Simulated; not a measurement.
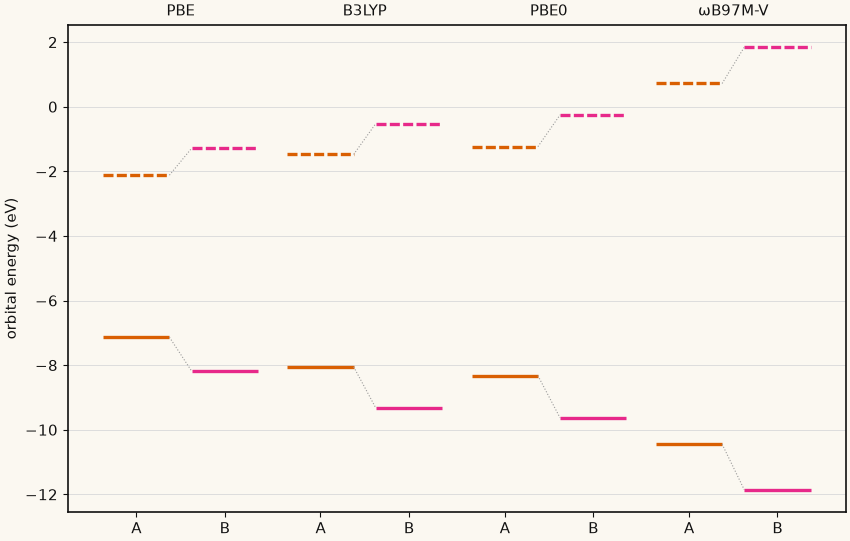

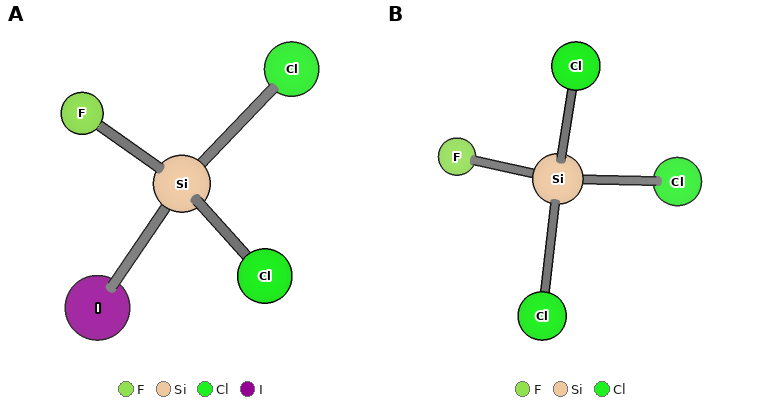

One change: A, SiICl₂F (SMILES F[Si](Cl)(Cl)I), becomes B, SiCl₃F (SMILES F[Si](Cl)(Cl)Cl). I on Si is replaced by Cl. HOMO (solid) and LUMO (dashed) computed in def2-TZVPP at PBE0-D4/def2-TZVP geometries, both minima by their frequencies, gas phase. Empty levels above zero depend strongly on the basis.

**What does the change do to HOMO and LUMO?**

PBE: the HOMO falls by 1.04 eV, the LUMO rises by 0.83 eV, and the separation goes from 5.02 to 6.89 eV. B3LYP: the HOMO falls by 1.27 eV, the LUMO rises by 0.96 eV, and the separation goes from 6.57 to 8.80 eV. PBE0: the HOMO falls by 1.30 eV, the LUMO rises by 0.98 eV, and the separation goes from 7.09 to 9.37 eV. ωB97M-V: the HOMO falls by 1.41 eV, the LUMO rises by 1.12 eV, and the separation goes from 11.17 to 13.70 eV.

**Do the functionals agree on the effect?**

They agree on the direction for both levels; the HOMO shift lies between −1.41 and −1.04 eV and the LUMO shift between 0.83 and 1.12 eV, while the separations themselves differ by up to 6.8 eV between functionals.

Note: core potentials past krypton; spin-orbit coupling is left out, and with I it can shift these values.
